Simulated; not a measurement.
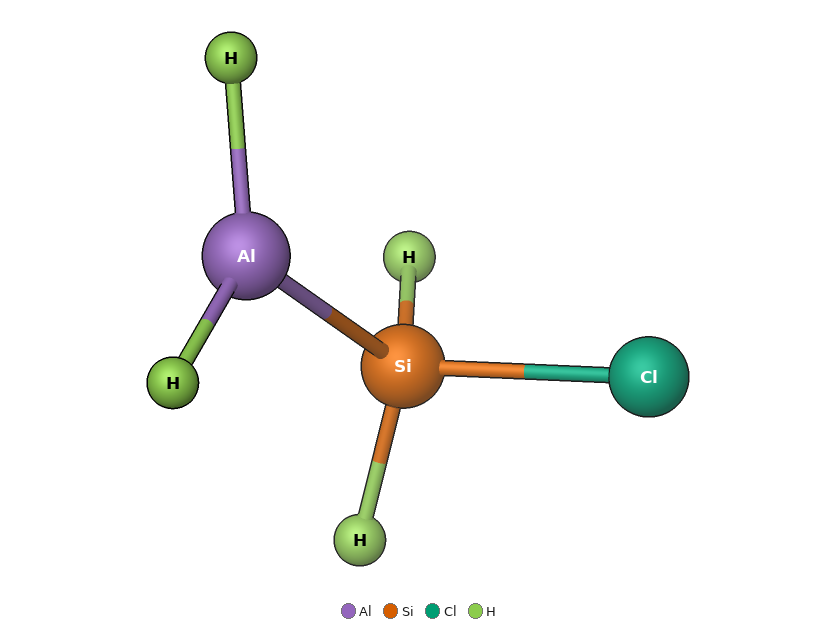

Ball-and-stick drawing of a structure.

Count the atoms of each element.

Answer. AlClH₄Si, 7 atoms: 1 aluminium, 1 chlorine, 4 hydrogen and 1 silicon.

How many sets of symmetry-equivalent atoms are there?

Answer. 5: 1 Al, 1 Si, 1 Cl, 2 H, 2 H.

Which point group does it belong to?

Answer. Cs.

Name some functional groups or characteristic bonds that it holds.

Answer. Among them: Si–H bond.

Give a SMILES string for it.

Answer. [AlH2][SiH2]Cl

The parts below concern this one geometry. Atoms keep their numbers from picture to picture. The geometry was computed by an optimisation with PBE0-D4/def2-TZVP.

**Vibrations**

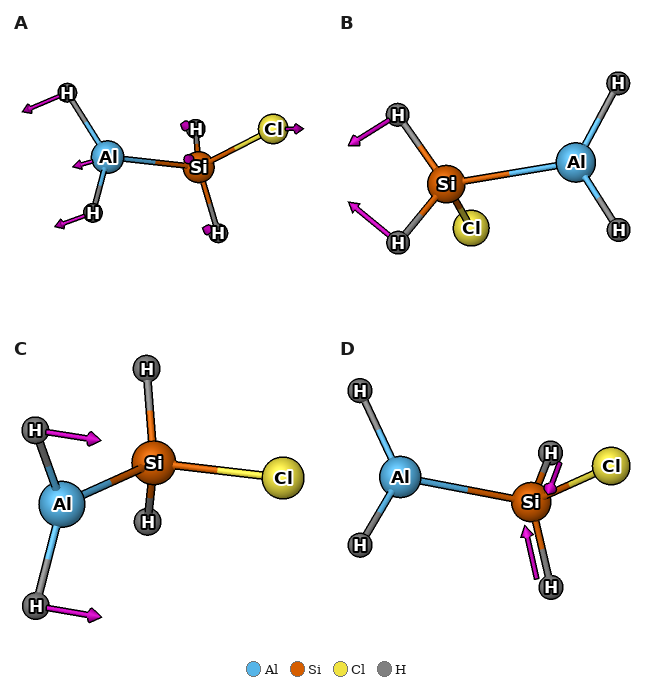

4 normal modes of one molecule or complex, as arrows. Harmonic vibrations computed with RKS PBE0-D4/def2-TZVP at a stationary point of the same level.

Match the panels to the wavenumbers 71 cm⁻¹, 554 cm⁻¹, 939 cm⁻¹, 2206 cm⁻¹.

Answer. A: 71 cm⁻¹, Al–Si–Cl bending
B: 939 cm⁻¹, H–Si–H bending
C: 554 cm⁻¹, a torsion or out-of-plane motion in which bond lengths and bond angles hardly change
D: 2206 cm⁻¹, in-phase stretching of 2 Si–H bonds

**Electronic properties**

Method: RKS CAM-B3LYP-D4/def2-TZVPP.

What is the HOMO energy (Kohn–Sham orbital)?

Answer. −8.83 eV.

What is the HOMO–LUMO gap?

Answer. 7.46 eV.

What is the dispersion correction?

Answer. −12.6 kJ/mol.

**Charges**

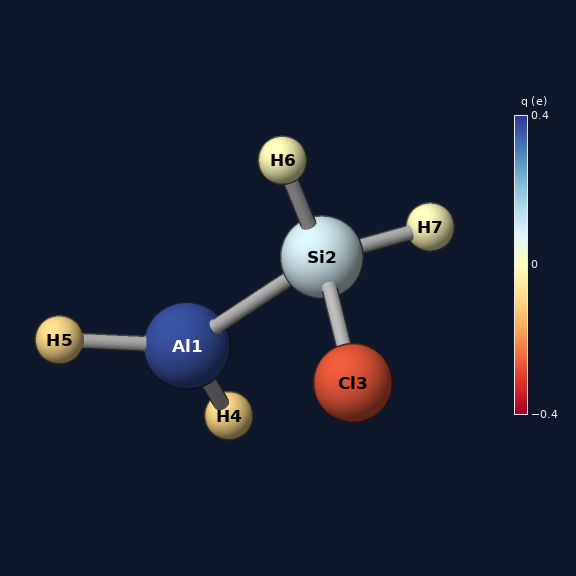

Atoms are coloured by their Mulliken charges. Level of theory: RKS PBE0-D4/def2-TZVP.

List the Mulliken charges.

| atom | value (e) |
| --- | --- |
| Al1 | 0.36 |
| Si2 | 0.09 |
| Cl3 | −0.26 |
| H4 | −0.09 |
| H5 | −0.09 |
| H6 | −0.01 |
| H7 | −0.01 |

Mulliken values depend strongly on the basis set and can even reverse the polarity of a bond.

Wall times with 7 atoms in the input: CAM-B3LYP-D4/def2-TZVPP single point, 3 s; PBE0-D4/def2-TZVP relaxation, 58 s; PBE0-D4/def2-TZVP vibrational analysis, 69 s. They ran on 2 threads of Arm Neoverse V1. Launch command: `dft run in.yaml --threads 2 --pin off --events-out ev --progress --plain --max-ram 4352MiB`. This isn't a like-for-like benchmark. The hosts were shared with other jobs. The program was a development build.
